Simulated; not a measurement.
CH3O3Tc

```json
{"atom": "Tc", "x (Å)": "0.4720", "y (Å)": "0.8206", "z (Å)": "0.3236"}
{"atom": "O", "x (Å)": "0.3749", "y (Å)": "0.7615", "z (Å)": "1.9972"}
{"atom": "O", "x (Å)": "2.0423", "y (Å)": "0.6892", "z (Å)": "-0.2515"}
{"atom": "O", "x (Å)": "-0.3685", "y (Å)": "2.1112", "z (Å)": "-0.3411"}
{"atom": "C", "x (Å)": "-0.5082", "y (Å)": "-0.8836", "z (Å)": "-0.3485"}
{"atom": "H", "x (Å)": "-0.0026", "y (Å)": "-1.7626", "z (Å)": "0.0776"}
{"atom": "H", "x (Å)": "-0.4561", "y (Å)": "-0.9006", "z (Å)": "-1.4469"}
{"atom": "H", "x (Å)": "-1.5537", "y (Å)": "-0.8357", "z (Å)": "-0.0104"}
```

Geometry: B3LYP-D4/def2-SVP; core potentials replace the inner electrons of Tc; not at a stationary point (largest force 0.7 eV/Å).

Method: RKS PBE0-D4/def2-TZVP.

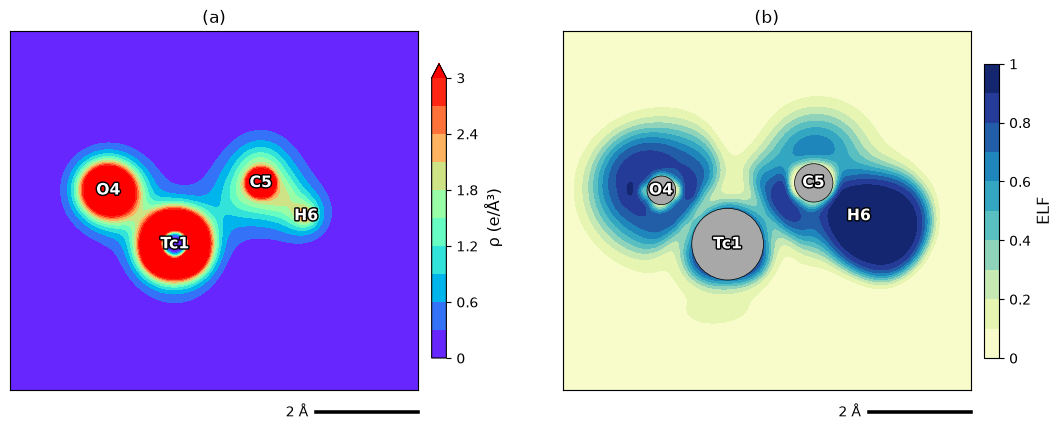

Figure 1. (a) electron density; (b) electron localisation function on the plane of atoms Tc1, C5 and H6. Grey discs cover the atomic cores in the ELF map.

**What do the fields say about this system?**

Atoms in the plane: Tc, O, C and H. Tc–O (1.68 Å): ρ at the midpoint is about 2 e/Å³; the ELF peaks at about 0.75 in the valence shell of O, 0.5 Å from its nucleus, and drops to about 0.40 between the two atoms. C–Tc (2.08 Å): ρ at the midpoint is about 0.97 e/Å³; the ELF peaks at about 0.90 in the valence shell of C, 0.7 Å from its nucleus, and is about 0.55 at the midpoint. C–H (1.10 Å): ρ is about 1.9 e/Å³ halfway; the ELF climbs to about 1 towards the hydrogen, as it does in any bond to H (a covalent bond by its length).

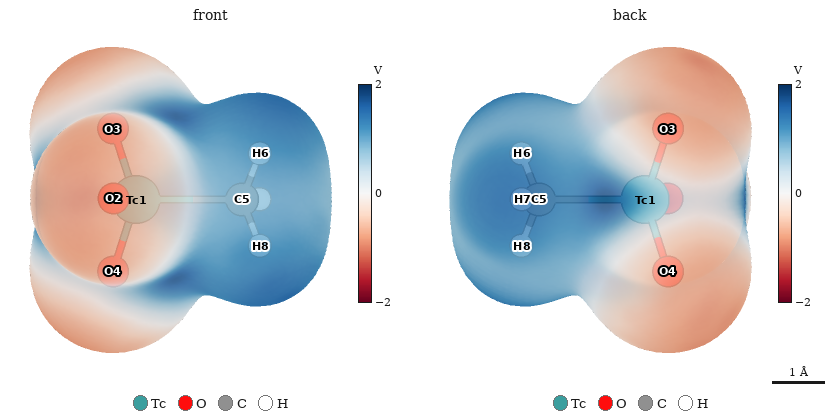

Figure 2. The molecular electrostatic potential painted on the density surface at 0.002 e/bohr³, seen from the front and from behind; the colour scale runs from red (negative) to blue (positive).

**Which sites attract a positive test charge, and which a negative one?**

A positive charge is drawn to the negative regions and a negative charge to the positive ones. The most negative region (about −0.9 V) lies over O2, O3 and O4, the most positive (about +1.7 V) over Tc1.

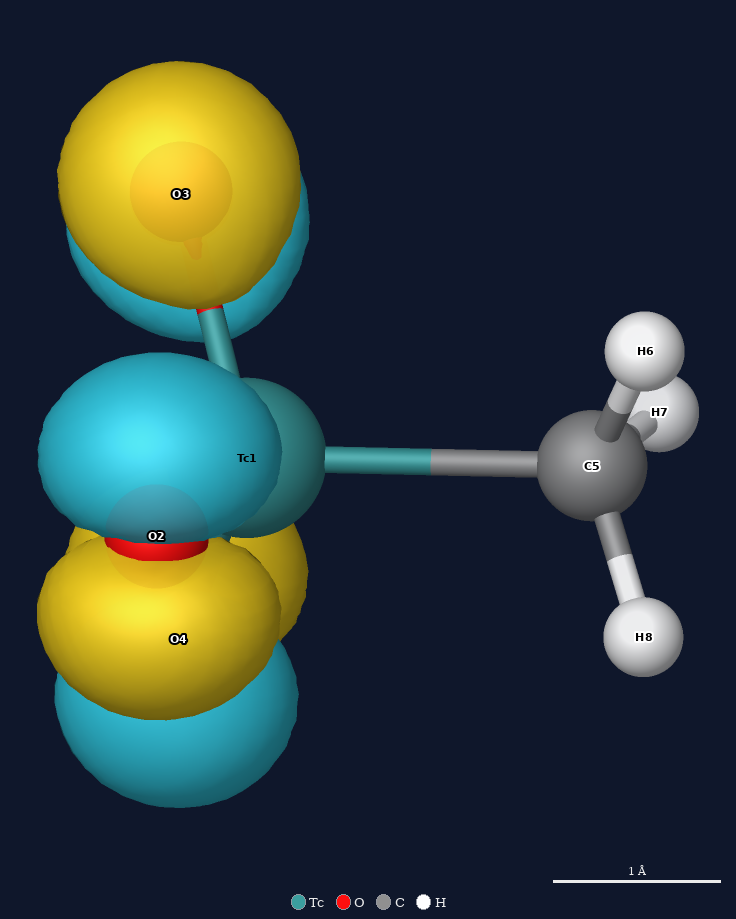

Figure 3. The HOMO at ±0.15 Å⁻³ᐟ² (yellow and cyan are the two phases), seen at a tilt.

**Describe this orbital and give its energy.**

It lies mainly on O2 (about 30 %), O3 (about 30 %) and O4 (about 30 %); largely a combination of lone pairs on O2, O3 and O4. Its energy is −9.72 eV.

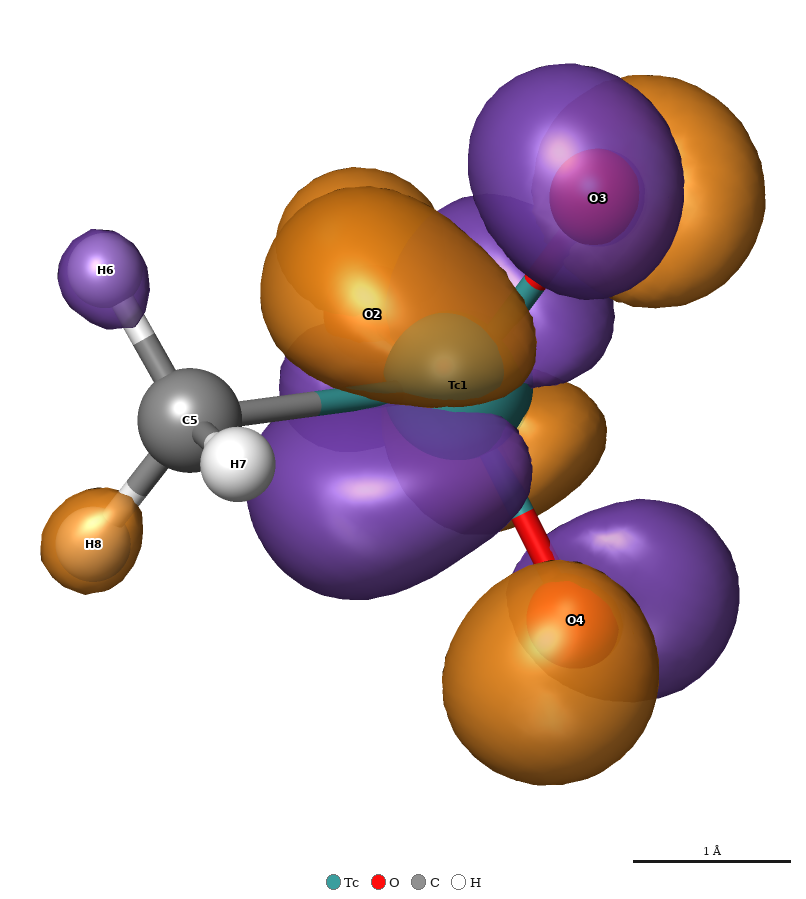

Figure 4. The LUMO at ±0.1 Å⁻³ᐟ² (orange and purple are the two phases), seen at an oblique angle.

**What is the character of this orbital?**

It lies mainly on Tc1 (about 50 %), O3 (about 20 %) and O4 (about 20 %). It is one of a degenerate set, so its orientation is arbitrary. Its energy is −3.59 eV.

The PBE0-D4/def2-TZVP single point behind this (8 atoms in its input) took 2.6 s (wall time) on 4 threads of Arm Neoverse V2. Command: `dft run in.yaml --threads 4 --pin off --events-out ev --progress --plain --max-ram 3916MiB`. The host was shared, and the program was a development build.
